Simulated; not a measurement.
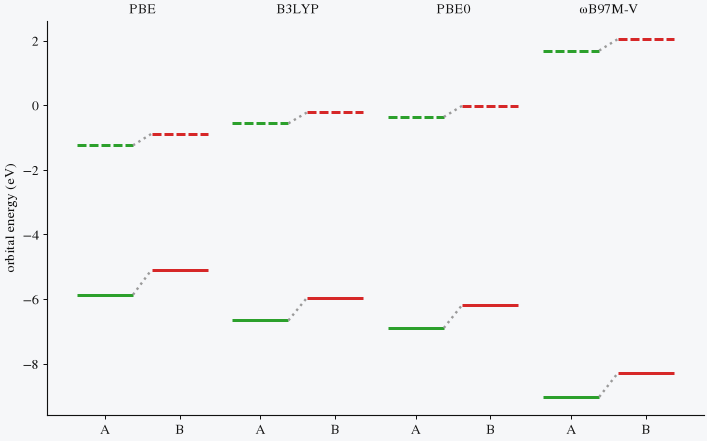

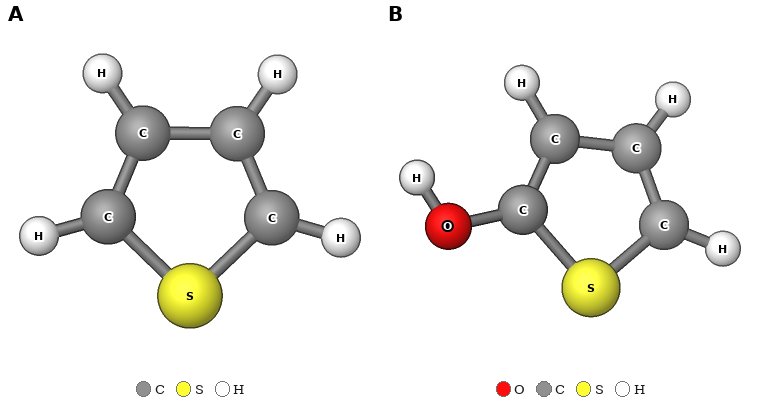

One change: A, C₄H₄S (SMILES c1ccsc1), becomes B, C₄H₄OS (SMILES Oc1cccs1). H on C is replaced by OH. HOMO (solid) and LUMO (dashed) computed in def2-TZVPP at PBE0-D4/def2-TZVP geometries, both minima by their frequencies, gas phase. Empty levels above zero depend strongly on the basis.

**What does the change do to HOMO and LUMO?**

PBE: the HOMO rises by 0.78 eV, the LUMO rises by 0.36 eV, and the separation goes from 4.62 to 4.20 eV. B3LYP: the HOMO rises by 0.71 eV, the LUMO rises by 0.34 eV, and the separation goes from 6.10 to 5.73 eV. PBE0: the HOMO rises by 0.73 eV, the LUMO rises by 0.35 eV, and the separation goes from 6.53 to 6.15 eV. ωB97M-V: the HOMO rises by 0.74 eV, the LUMO rises by 0.36 eV, and the separation goes from 10.71 to 10.33 eV.

**Do the functionals agree on the effect?**

They agree on the direction for both levels; the HOMO shift lies between 0.71 and 0.78 eV and the LUMO shift between 0.34 and 0.36 eV, while the separations themselves differ by up to 6.1 eV between functionals.
